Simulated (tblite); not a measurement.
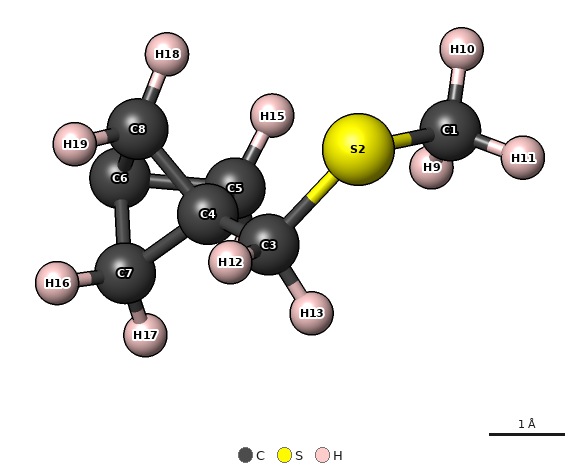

C$_{7}$H$_{11}$S (multiplicity 2), before the relaxation. A ball-and-stick model, seen from a free direction.

Theory: tblite 0.8.0, GFN2-xTB geometry optimisation, gas phase.

```xyz
19

C     2.7242    0.1425   -0.6637
S     1.9054    0.4422    0.8958
C     0.3981   -0.5245    1.1380
C    -0.6093   -0.1044    0.2371
C    -0.6194   -0.1059   -1.2214
C    -2.0458    0.4219   -0.9160
C    -1.9934   -0.6713    0.1454
C    -1.2677    1.2264    0.1716
H     2.1003   -0.4248   -1.3602
H     3.0244    1.1043   -1.1602
H     3.6716   -0.3994   -0.4804
H     0.1632   -0.4486    2.2254
H     0.6781   -1.5955    0.9959
H    -0.7387   -1.0582   -1.7440
H    -0.0037    0.6624   -1.7479
H    -2.6864   -0.4510    0.9810
H    -2.1133   -1.6511   -0.3542
H    -0.7114    2.0685   -0.2198
H    -1.8858    1.3758    1.0853
```

Where does the relaxation end?

Answer. The atom that moves furthest after the best rigid fit is H11 (0.88 Å). By element the largest moves are H 0.88 Å, S 0.35 Å, C 0.25 Å. Near-neighbour distances that change, for instance: C3–C4 1.415 → 1.514 Å, C4–C5 1.459 → 1.536 Å, C4–C8 1.486 → 1.536 Å, C4–C7 1.499 → 1.542 Å. Bond angles that change, for instance: C1–S2–C3 114.2° → 99.8°, C6–C5–H14 106.9° → 117.2°, C6–C7–H17 108.5° → 117.4°. Among other motions, torsion angles change about C1–S2 by about 45°. After 95 geometry steps the energy has fallen by 32.1 kcal/mol. Cost: 0.55 s on 1 thread of Arm Neoverse V2 (shared host).

The structure at the end:

```xyz
19

C     2.7487   -0.0247   -0.6149
S     1.9489    0.7808    0.8018
C     0.5379   -0.3438    1.0432
C    -0.6538   -0.0165    0.1683
C    -0.6950    0.0306   -1.3661
C    -2.0954    0.3283   -0.8082
C    -1.9561   -0.8414    0.1729
C    -1.4783    1.2776    0.2294
H     2.0618   -0.0616   -1.4544
H     3.6142    0.5785   -0.8675
H     3.0644   -1.0249   -0.3300
H     0.2538   -0.2441    2.0915
H     0.8834   -1.3616    0.8557
H    -0.5601   -0.9092   -1.8949
H    -0.1784    0.8540   -1.8502
H    -2.5544   -0.8085    1.0779
H    -1.9063   -1.8417   -0.2468
H    -1.0021    2.1803   -0.1389
H    -2.0429    1.4573    1.1389
```

After the run, drawn alike:

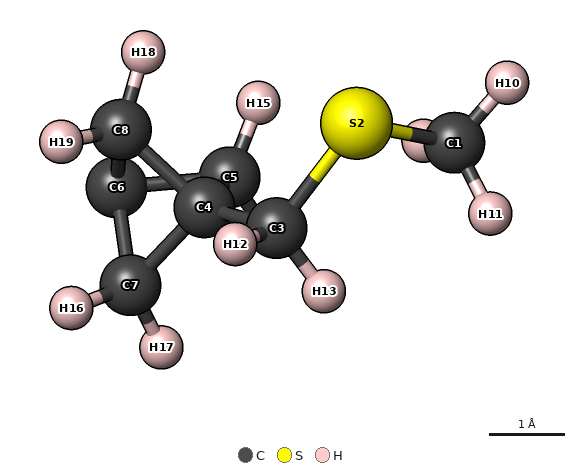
